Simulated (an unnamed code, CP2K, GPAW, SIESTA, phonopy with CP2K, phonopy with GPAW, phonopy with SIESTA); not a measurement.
# YTi (Pm-3m): frozen phonons in the unit cell

Aim: the zone-centre modes of YTi (Pm-3m) from the forces on displaced atoms, in more than one program.

Program: the unnamed code. Level of theory: DFT PBEsol, scalar-relativistic, plane waves, PAW (first level). Results are calculated unless marked as measured.

The structure was built from a prototype and need not be the compound's stable phase.

### Step 1. Set-up

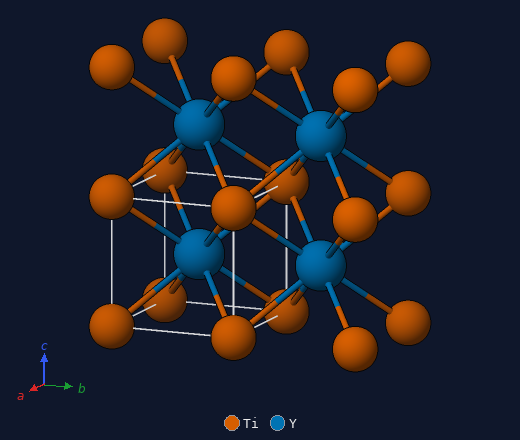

The cell as given, slightly off an axis (titanium orange, yttrium blue). 1×2×2 cells are drawn. Some periodic images of atoms are drawn too.

### Step 2. A probe with smearing

A cheap run with smearing and empty bands tells whether the crystal has a gap, which sets the smearing width and the k meshes later on.

Contents of input.yaml:

```yaml
crystal:
  lattice:
    - [3.63361013, 0.0, 0.0]
    - [0.0, 3.63361013, 0.0]
    - [0.0, 0.0, 3.63361013]
  atoms:
    - { symbol: Ti, position: [0.0, 0.0, 0.0] }
    - { symbol: "Y", position: [0.5, 0.5, 0.5] }
kpoints:
  mp_grid: { grid: [6, 6, 6] }
hamiltonian:
  xc: pbesol
scf:
  occupations: { method: gaussian, width: 0.1 }
output:
  forces: true
  stress: true
  eigenvalues: true
```

Command:

```
> dft run input.yaml --threads 2 --pin off --max-ram 5120MiB --backend cpu --events-out ev --progress --plain --runs-dir out
```

Numbers of over 12 decimals in the logs are rounded to 6 here.

The log of the run:

```text
Engine: dft, aarch64-unknown-linux-gnu
Pseudopotentials: kind: paw
Pseudopotential: Ti, paw, valence charge 12, recommended cutoff 420 eV (normal), Ti.paw
Pseudopotential: Y, paw, valence charge 11, recommended cutoff 420 eV (normal), Y.paw
Functional definition: PBEsol
  exchange = pbesol_x
  correlation = pbesol_c
Crystal: 2 atoms, lattice volume = 47.975 Å³
Basis set: ecut = 420 eV, 925 PW (Γ), exchange–correlation on 50×50×50 points (8 copies of the dense FFT grid, shifted against one another)
Bands: 16, of which v1, the nominal top of the filled ones, is band 12 counted from 1 (11 counted from 0)
Symmetry: 48 space group operations
Space group: Pm-3m (ITA 221), of the structure as read, at distance tolerance 3.6e-5 Å
k-points: 20 of 216
Non-local potential: Ti, projectors of the file, l = 0: 3, l = 1: 2, l = 2: 3, l = 3: 1
Non-local potential: Y, projectors of the file, l = 0: 3, l = 1: 2, l = 2: 2, l = 3: 1
[...]
E_ewald      = -1909.316748
  E_core_change = 0.288157  (= ΣΔE_core)
  E_smearing   = -0.031049  (= −TS)
  E_closure    = -0.000000  (closes the sum)
  Σ components = -6268.175073   (vs F -6268.175073, Δ=0.00e0)
--- Forces (eV/Å), atoms counted from 1 ---
  atom   1  Ti    -0.00000000     0.00000000    -0.00000000
  atom   2  Y      0.00000000     0.00000000     0.00000000
  max |Σ_I F_I| component: 3.35e-30 eV/Å
--- Stress (GPa, compression-positive) ---
       -2.740225       0.000000       0.000000
       -0.000000      -2.740225       0.000000
        0.000000       0.000000      -2.740225
  P = ⅓ Tr σ = -2.7402 GPa (-27.402 kbar)
--- Band table (eV; the first three rows and the last of 20) ---
  k-point 0: bands = [... 8 lower, 5.8527, 9.3322, 9.3322, 11.9904, 11.9904, 11.9904, 14.1057, 14.1057]
  k-point 1: bands = [... 8 lower, 6.2770, 9.5442, 9.5607, 11.9403, 11.9403, 12.0950, 13.6888, 14.1615]
  k-point 2: bands = [... 8 lower, 7.4055, 9.7000, 10.2062, 11.8827, 11.8827, 12.3327, 12.6765, 13.7155]
  k-point 19: bands = [... 8 lower, 10.4268, 10.4268, 10.4268, 10.9315, 10.9315, 10.9315, 13.0823, 13.0823]
[key lines of the parts left out:]
SCF converged after 6 iterations
Free energy (F): -6268.175073 eV
Fermi energy:    11.041769 eV
```

Elapsed: 0.81 s, on 2 threads of Arm Neoverse V1, shared host; peak memory 0.3 GiB.

Worked out from the results:

- pressure: -2.740 GPa
- volume per atom: 23.99 Å³
- gap on the k-mesh: 0 eV

No gap opens on this mesh, so smearing is kept; the start stands at -2.7 GPa.

### Step 3. Relaxing the cell and atoms

Harmonic phonons need atoms free of forces, and the cell at zero pressure is wanted, so the reference level first brings cell and atoms to rest.

Changes to input.yaml since step 2:

```diff
@@ -9,3 +9,3 @@
 kpoints:
-  mp_grid: { grid: [6, 6, 6] }
+  mp_grid: { grid: [10, 10, 10] }
 hamiltonian:
@@ -18 +18,6 @@
   eigenvalues: true
+relax:
+  adjacent_minimum: "off"
+  f_tol: 0.005
+  max_steps: 80
+  cell: { stress_tol: 0.05 }
```

The log of the run:

```text
[...]
Crystal: 2 atoms, lattice volume = 47.975 Å³
Basis set: ecut = 420 eV, 925 PW (Γ), exchange–correlation on 50×50×50 points (8 copies of the dense FFT grid, shifted against one another)
Bands: 16, of which v1, the nominal top of the filled ones, is band 12 counted from 1 (11 counted from 0)
Symmetry: 48 space group operations
[...]
k-points: 56 of 1000
[...]
SCF iter   1: F=—  HF=-6268.190024 eV  |F-HF|=—  |Δ(HF+E_count)|=         —  Δρ=4.21e-3  dr2=7.89e-3  ethr=1.77e-3  ⟨swp⟩=4.7  Hψ=3868  notcnv=0
[...]
SCF iter   6: F=-6268.188764 eV  HF=-6268.188764 eV  |F-HF|=9.43e-10  |Δ(HF+E_count)|=   6.65e-9  Δρ=1.97e-6  dr2=1.46e-9  ethr=1.71e-10  ⟨swp⟩=2.8  Hψ=3303  notcnv=0
SCF 1 converged in 6 iterations: F = -6268.188764 eV  dr2 = 1.46e-9
[...]
relax step   1: F+E_penalty+E_count = -6268.18876434 eV  Δ(F+E_penalty+E_count) = +0.000e0 eV  max|allowed force component| = 1.265e-29 eV/Å  Δτ_max = 0.0000 Å  P = -2.826 GPa  Ω = 47.975 Å³  (6 SCF iters, dr2 threshold 1.00e-7 eV, accepted)
[...]
relax step   2: F+E_penalty+E_count = -6268.20887377 eV  Δ(F+E_penalty+E_count) = -2.011e-2 eV  max|allowed force component| = 1.298e-30 eV/Å  Δτ_max = 0.0000 Å  P = +0.867 GPa  Ω = 44.966 Å³  energy of the carried Pulay correction = +9.548e-5 eV  (6 SCF iters, dr2 threshold 2.00e-7 eV, accepted)
[...]
relax step   4: F+E_penalty+E_count = -6268.21046649 eV  Δ(F+E_penalty+E_count) = +7.931e-5 eV  max|allowed force component| = 1.972e-30 eV/Å  Δτ_max = 0.0000 Å  P = -0.048 GPa  Ω = 45.638 Å³  stress off target by 4.78e-2 GPa  SCF on the basis re-selected at this cell (its energy is not comparable with the rows above)  (6 SCF iters)
basis re-selected at this cell: Δ(F+E_penalty+E_count) = +7.931e-5 eV, ΔP = +0.002 GPa vs the last step (what re-selecting the basis moved, of the pressure what is left beyond the Pulay correction that the steps carried, after the strain that the cell walked since its last selection, with what the two solves' SCF thresholds leave and, on support functions, any second-order correction that the steps lacked; it is no measure of the basis error at this ecutwfc). The dense FFT grid was sized anew with the basis: this SCF ran on 24×24×24 points, the steps before it on 25×25×25, so part of this shift can come from that change (see relax.cell in the input reference). [rest of the remark cut]
SCF converged after 6 iterations
Free energy (F): -6268.210466 eV
[...]
Internal energy: -6268.187667 eV  (E = F + TS)
E sigma→0 (E₀):  -6268.199067 eV
Entropy (-TS):   -0.022799 eV (-11.400 meV/atom)
Fermi energy:    11.745484 eV
[...]
--- Stress (GPa, compression-positive) ---
       -0.047782      -0.000000       0.000000
       -0.000000      -0.047782       0.000000
        0.000000       0.000000      -0.047782
  P = ⅓ Tr σ = -0.0478 GPa (-0.478 kbar)
--- Band table (eV; the first three rows and the last of 56) ---
  k-point 0: bands = [... 8 lower, 6.4523, 9.8588, 9.8588, 12.7172, 12.7172, 12.7172, 14.9310, 14.9310]
  k-point 1: bands = [... 8 lower, 6.6167, 9.9460, 9.9563, 12.6959, 12.6959, 12.7593, 14.7608, 14.9735]
  k-point 2: bands = [... 8 lower, 7.0870, 10.1865, 10.2033, 12.6494, 12.6494, 12.8756, 14.2897, 15.0000]
  k-point 55: bands = [... 8 lower, 11.0528, 11.0528, 11.0528, 11.6517, 11.6517, 11.6517, 13.9003, 13.9003]
--- Relaxed structure (3 steps of the walk, 3 accepted, 1 SCFs on fresh bases) ---
  F+E_penalty+E_count = -6268.21046649 eV   max|allowed force component| = 1.972e-30 eV/Å   (the final SCF, on the basis selected at the relaxed cell)
  cell:  # Å, volume = 45.6381 Å³
    - [3.573627, 0, 0]
    - [0, 3.573627, 0]
    - [0, 0, 3.573627]
  atoms:
    - { symbol: Ti, position: [0, 0, 0] }
    - { symbol: Y, position: [0.5, 0.5, 0.5] }
```

The job ended after 5.4 s (2 threads; peak memory 0.36 GiB; 10 s of CPU time).

Relaxation path:

```csv
step,energy less that of the first step (eV),largest force component (eV/Å),pressure (GPa),volume (Å³)
1,0.0000,0.0000,-2.83,47.97
2,-0.0201,0.0000,0.87,44.97
3,-0.0218,0.0000,-0.05,45.64
4*,-0.0217,0.0000,-0.05,45.64
```

Relaxation steps marked * repeat the geometry before them on a plane-wave basis chosen anew for their cell, so energy and pressure can jump there.

The run keeps the 48 symmetry operations that it works with, so distortions that break them were not tested.

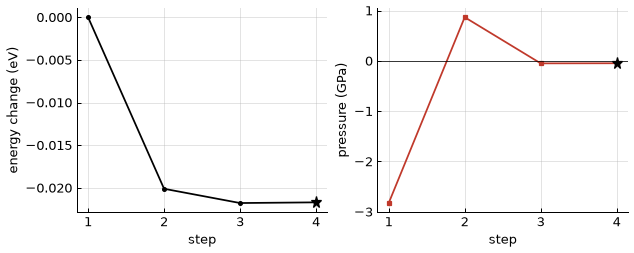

Energy and pressure along the relaxation. Stars mark steps on a basis chosen anew.

```csv
"conventional cell, symmetrised",before,after,change
a (Å),3.634,3.574,-1.7 %
b (Å),3.634,3.574,-1.7 %
c (Å),3.634,3.574,-1.7 %
volume (Å³/atom),23.99,22.82,-4.9 %
```

Final coordinates:

```cif
data_structure
_symmetry_space_group_name_H-M 'P 1'
_symmetry_Int_Tables_number 1
_cell_length_a 3.5736
_cell_length_b 3.5736
_cell_length_c 3.5736
_cell_angle_alpha 90.000
_cell_angle_beta 90.000
_cell_angle_gamma 90.000
_cell_volume 45.64
loop_
_atom_site_label
_atom_site_type_symbol
_atom_site_fract_x
_atom_site_fract_y
_atom_site_fract_z
_atom_site_occupancy
Ti1 Ti 0.00000 0.00000 0.00000 1
Y2 Y 0.50000 0.50000 0.50000 1
```

Numbers from this step:

```yaml
pressure: -0.04778 GPa
volume_per_atom: 22.82 Å³
```

### Step 4. Tight relaxation

Linear response wants forces and stress near zero, so the relaxation is tightened. Mesh or smearing change with it, which can move the cell a little.

input.yaml, the sections that differ from step 3:

```yaml
crystal:
  lattice:
    - [3.5736273297, 0.0, 0.0]
    - [0.0, 3.5736273297, 0.0]
    - [0.0, 0.0, 3.5736273297]
  atoms:
    - { symbol: Ti, position: [0.0, 0.0, 0.0] }
    - { symbol: "Y", position: [0.5, 0.5, 0.5] }
scf:
  occupations: { method: methfessel_paxton, width: 0.15 }
relax:
  adjacent_minimum: "off"
  f_tol: 0.001
  max_steps: 60
  cell: { stress_tol: 0.01 }
# kpoints, hamiltonian, output: as in step 3
```

The log of the run:

```text
[...]
Crystal: 2 atoms, lattice volume = 45.638 Å³
Basis set: ecut = 420 eV, 895 PW (Γ), exchange–correlation on 48×48×48 points (8 copies of the dense FFT grid, shifted against one another)
Bands: 16, of which v1, the nominal top of the filled ones, is band 12 counted from 1 (11 counted from 0)
Symmetry: 48 space group operations
[...]
k-points: 56 of 1000
[...]
SCF iter   1: F=—  HF=-6268.200017 eV  |F-HF|=—  |Δ(HF+E_count)|=         —  Δρ=4.77e-3  dr2=1.14e-2  ethr=1.77e-3  ⟨swp⟩=4.7  Hψ=3886  notcnv=0
[...]
SCF iter   5: F=-6268.198161 eV  HF=-6268.198161 eV  |F-HF|=3.72e-8  |Δ(HF+E_count)|=   1.94e-7  S|Δr|=    0.00e0  Δρ=1.68e-5  dr2=4.50e-8  ethr=4.35e-10  ⟨swp⟩=5.7  Hψ=3853  notcnv=0
SCF 1 converged in 5 iterations: F = -6268.198161 eV  dr2 = 4.50e-8
[...]
relax step   1: F+E_penalty+E_count = -6268.19816070 eV  Δ(F+E_penalty+E_count) = +0.000e0 eV  max|allowed force component| = 5.752e-30 eV/Å  Δτ_max = 0.0000 Å  P = -0.147 GPa  Ω = 45.638 Å³  (5 SCF iters, dr2 threshold 1.00e-7 eV, accepted)
[...]
relax step   2: F+E_penalty+E_count = -6268.19821022 eV  Δ(F+E_penalty+E_count) = -4.951e-5 eV  max|allowed force component| = 1.841e-29 eV/Å  Δτ_max = 0.0000 Å  P = +0.052 GPa  Ω = 45.488 Å³  energy of the carried Pulay correction = +4.935e-6 eV  (3 SCF iters, dr2 threshold 5.38e-8 eV, accepted)
[...]
relax step   4: F+E_penalty+E_count = -6268.19820899 eV  Δ(F+E_penalty+E_count) = +6.217e-6 eV  max|allowed force component| = 3.188e-30 eV/Å  Δτ_max = 0.0000 Å  P = -0.000 GPa  Ω = 45.527 Å³  stress off target by 1.09e-4 GPa  SCF on the basis re-selected at this cell (its energy is not comparable with the rows above)  (4 SCF iters)
[...]
SCF converged after 4 iterations
Stability not checked: this state was not tested for a lower state beside it, because cold or Methfessel-Paxton smearing, or corrected tetrahedra, fill the levels in a way that the test cannot read (fill_not_monotonic; see scf.lower_state_search)
Free energy (F): -6268.198209 eV
[...]
Internal energy: -6268.200046 eV  (E = F + TS)
E sigma→0 (E₀):  -6268.198668 eV
Entropy (-TS):   0.001837 eV (0.919 meV/atom)
Fermi energy:    11.781025 eV
[...]
--- Stress (GPa, compression-positive) ---
       -0.000109      -0.000000       0.000000
       -0.000000      -0.000109       0.000000
        0.000000       0.000000      -0.000109
  P = ⅓ Tr σ = -0.0001 GPa (-0.001 kbar)
--- Band table (eV; the first three rows and the last of 56) ---
  k-point 0: bands = [... 8 lower, 6.4825, 9.8846, 9.8846, 12.7524, 12.7524, 12.7524, 14.9715, 14.9715]
  k-point 1: bands = [... 8 lower, 6.6473, 9.9720, 9.9828, 12.7310, 12.7310, 12.7945, 14.8006, 15.0143]
  k-point 2: bands = [... 8 lower, 7.1187, 10.2148, 10.2299, 12.6845, 12.6845, 12.9112, 14.3276, 15.0420]
  k-point 55: bands = [... 8 lower, 11.0840, 11.0840, 11.0840, 11.6869, 11.6869, 11.6869, 13.9396, 13.9396]
--- Relaxed structure (3 steps of the walk, 3 accepted, 1 SCFs on fresh bases) ---
[...]
cell:  # Å, volume = 45.5275 Å³
    - [3.570737, 0, 0]
    - [0, 3.570737, 0.0]
    - [0, 0.0, 3.570737]
  atoms:
    - { symbol: Ti, position: [0, 0, 0] }
    - { symbol: Y, position: [0.5, 0.5, 0.5] }
```

The job ended after 4.2 s (2 threads; peak memory 0.36 GiB).

Little changed from the start: no atom moved by 0.005 Å and no cell edge by 0.1 %.

Numbers from this step:

```
pressure        : -1.09e-4 GPa
volume per atom : 22.76 Å³
```

The pressure is down to 1.1e-4 GPa, small enough for phonons.

### Step 5. Reference phonons by linear response

Linear response needs no supercell and no finite shift, so it serves as the reference.

Contents of input.yaml:

```yaml
crystal:
  lattice:
    - [3.5707374233, 0.0, 0.0]
    - [0.0, 3.5707374233, 0.0]
    - [0.0, 0.0, 3.5707374233]
  atoms:
    - { symbol: Ti, position: [0.0, 0.0, 0.0] }
    - { symbol: "Y", position: [0.5, 0.5, 0.5] }
kpoints:
  mp_grid: { grid: [10, 10, 10] }
hamiltonian:
  xc: pbesol
scf:
  occupations: { method: fermi_dirac, width: 0.1 }
output:
  eigenvalues: true
phonons:
  method: dfpt
```

The log of the run:

```text
[...]
Crystal: 2 atoms, lattice volume = 45.527 Å³
Basis set: ecut = 420 eV, 895 PW (Γ), exchange–correlation on 48×48×48 points (8 copies of the dense FFT grid, shifted against one another)
Bands: 16, of which v1, the nominal top of the filled ones, is band 12 counted from 1 (11 counted from 0)
Symmetry: 48 space group operations
k-points: 126 of 1000 (irreducible under 8 space group operations, time reversal used)
[...]
SCF iter   1: F=—  HF=-6268.278516 eV  |F-HF|=—  |Δ(HF+E_count)|=         —  Δρ=4.54e-3  dr2=1.25e-2  ethr=1.77e-3  ⟨swp⟩=4.7  Hψ=8659  notcnv=0
[...]
SCF iter   7: F=-6268.276526 eV  HF=-6268.276526 eV  |F-HF|=2.73e-12  |Δ(HF+E_count)|=  2.67e-10  Δρ=1.48e-7  dr2=5.93e-12  ethr=1.00e-12  ⟨swp⟩=3.9  Hψ=10276  notcnv=0
[...]
SCF 1 converged in 7 iterations: F = -6268.276526 eV  dr2 = 5.93e-12
[...]
DFPT response loops at Γ: preconditioner auto → Kerker (q_TF=auto, 2.435 Å⁻¹) (partly filled bands, converged f_vac=0.000); β = 1.00, the filter's whole step (`scf.mixing.beta` (0.50) is not read by the response loops under this deck's `scf.mixing.preconditioner`; to damp them name `kerker` or `kerker_dos`, under which they read `scf.mixing.beta`, and type it under 1.00, their step now; both keys bind the ground state too); Broyden in place of MSR1
SCF converged after 7 iterations
Free energy (F): -6268.276526 eV
[...]
Internal energy: -6268.121294 eV  (E = F + TS)
E sigma→0 (E₀):  -6268.198910 eV
Entropy (-TS):   -0.155233 eV (-77.616 meV/atom)
Fermi energy:    11.765637 eV
[...]
--- Band table (eV; the first three rows and the last of 126) ---
  k-point 0: bands = [... 8 lower, 6.4824, 9.8858, 9.8858, 12.7566, 12.7566, 12.7566, 14.9738, 14.9738]
  k-point 1: bands = [... 8 lower, 6.6472, 9.9732, 9.9839, 12.7352, 12.7352, 12.7989, 14.8027, 15.0167]
  k-point 2: bands = [... 8 lower, 7.1186, 10.2159, 10.2312, 12.6887, 12.6887, 12.9158, 14.3292, 15.0450]
  k-point 125: bands = [... 8 lower, 11.0836, 11.0836, 11.0836, 11.6902, 11.6902, 11.6902, 13.9459, 13.9459]
--- Phonons (Γ-DFPT): 2 representative perturbations + reference, on 126 of 1000 k-points (Σ response iterations 6) ---
  k mesh reduced under 8 symmetry operations, with k and −k counted as one. Each operation leaves every solved perturbation unchanged. A smaller set is not used because it would not reduce the number of displacements times k-points to solve
  ASR residual: 9.971e-4 → 0.000e0 eV/Å²; symmetrization residual: 2.351e-6 eV/Å²
  ASR residual per site (eV/Å²): 9.97e-4 1.19e-4
  Γ frequencies (cm⁻¹): 0.00 0.00 0.00 199.23 199.23 199.23
  non-analytic LO–TO correction: not included (Born effective charges unavailable; polar crystals: no LO–TO splitting at Γ)
```

It took 11 s on 2 threads; peak memory 0.59 GiB; 22 s of CPU time.

Worked out from the results:

* sum-rule residual before enforcement: 9.97e-4 eV/Å²
* highest optical zone-centre mode (no LO-TO term): 199.2 cm⁻¹
* lowest optical zone-centre mode: 199.2 cm⁻¹

No LO-TO term; unit eigenvectors of the mass-weighted matrix. The modes at Γ (shares of kinetic energy by element, %):

```csv
mode,frequency (cm⁻¹),symmetry,Ti %,Y %
1,0.0,T1u,35,65
2,0.0,T1u,35,65
3,0.0,T1u,35,65
4,199.2,T1u,65,35
5,199.2,T1u,65,35
6,199.2,T1u,65,35
```

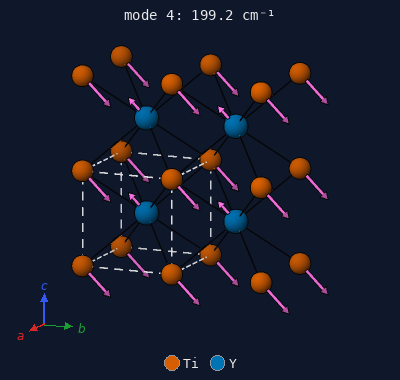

Displacement patterns of mode 4 at Γ; arrows are exaggerated. 1×2×2 cells are drawn. Some periodic images of atoms are drawn too.

The lowest optical mode at Γ lies at 199 cm⁻¹.

### Step 6. Relaxing the cell, GPAW LDA

A level has its own equilibrium cell, which is sought here; levels that aren't relaxed below take the first one's cell. Plane waves don't move with the atoms and converge with the cutoff; the PAW setups add fixed atomic parts.

This step: DFT LDA, scalar-relativistic, plane waves, GPAW PAW setups (GPAW 26.7.0).

Contents of relax.py:

```python
import os
import numpy as np
from ase.io import read, write
from gpaw import GPAW, PW, FermiDirac
from ase.constraints import FixSymmetry
from ase.optimize import BFGS
from ase.filters import FrechetCellFilter

def calculator(label):
    return GPAW(mode=PW(400), xc='LDA', kpts={'size': (10, 10, 10), 'gamma': True}, occupations=FermiDirac(0.1),
                convergence={'forces': 1e-4, 'density': 1e-7}, maxiter=200, txt=label + '.txt')

atoms = read('POSCAR')
atoms.set_constraint(FixSymmetry(atoms, symprec=1e-3))
atoms.calc = calculator('relax')
opt = BFGS(FrechetCellFilter(atoms), trajectory='relax.traj')
if not opt.run(fmax=0.002, steps=80):
    raise RuntimeError('relaxation not converged')
print('cell', atoms.cell.cellpar().round(4), 'volume per atom', round(atoms.get_volume() / len(atoms), 4))
```

Contents of POSCAR:

```
Ti Y 
 1.0000000000000000
     3.5707374232790259    0.0000000000000000    0.0000000000000000
     0.0000000000000000    3.5707374232790259    0.0000000000000000
     0.0000000000000000    0.0000000000000000    3.5707374232790259
 Ti  Y  
   1   1
Direct
 -0.0000000000000000  0.0000000000000000  0.0000000000000000
  0.5000000000000000  0.5000000000000000  0.5000000000000000
```

Command:

```
> mpirun -n 2 gpaw python relax.py
```

The log of the run:

```text
[clock times left out]
Step          Energy          fmax
BFGS:    0      -11.948730        0.469093
BFGS:    1      -11.954270        0.384170
BFGS:    2      -11.957510        0.011365
BFGS:    3      -11.957989        0.000181
cell [ 3.5068  3.5068  3.5068 90.     90.     90.    ] volume per atom 21.5624
cell [ 3.5068  3.5068  3.5068 90.     90.     90.    ] volume per atom 21.5624
```

Hardware: 2 MPI ranks.

Relaxation path:

```csv
step,energy less that of the first step (eV),volume (Å³)
1,0.0000,45.53
2,-0.0055,45.07
3,-0.0088,43.07
4,-0.0093,43.12
```

```csv
"conventional cell, symmetrised",before,after,change
a (Å),3.571,3.507,-1.8 %
b (Å),3.571,3.507,-1.8 %
c (Å),3.571,3.507,-1.8 %
volume (Å³/atom),22.76,21.56,-5.3 %
```

Final coordinates:

```xyz
2
Lattice="3.5068 0.0000 0.0000 0.0000 3.5068 0.0000 0.0000 0.0000 3.5068" Properties=species:S:1:pos:R:3 pbc="T T T"
Ti    0.0000    0.0000    0.0000
Y     1.7534    1.7534    1.7534
```

Worked out from the results:

- volume per atom: 21.56 Å³

Its volume is 5.3 % below that of the first level.

(Part 1 of 3 ends here.)

[Host names and launcher messages were left out of these logs when they were recorded.]

[Logs are printed without paths, hosts, clocks, repeated set-up lines and the standing remarks that a program may print on its own settings, such as how far it seeks lower states.]

[Hosts, paths, dates, database ids (printed as entryN), source tags and the programs' standing remarks are cut or masked in the printed files.]
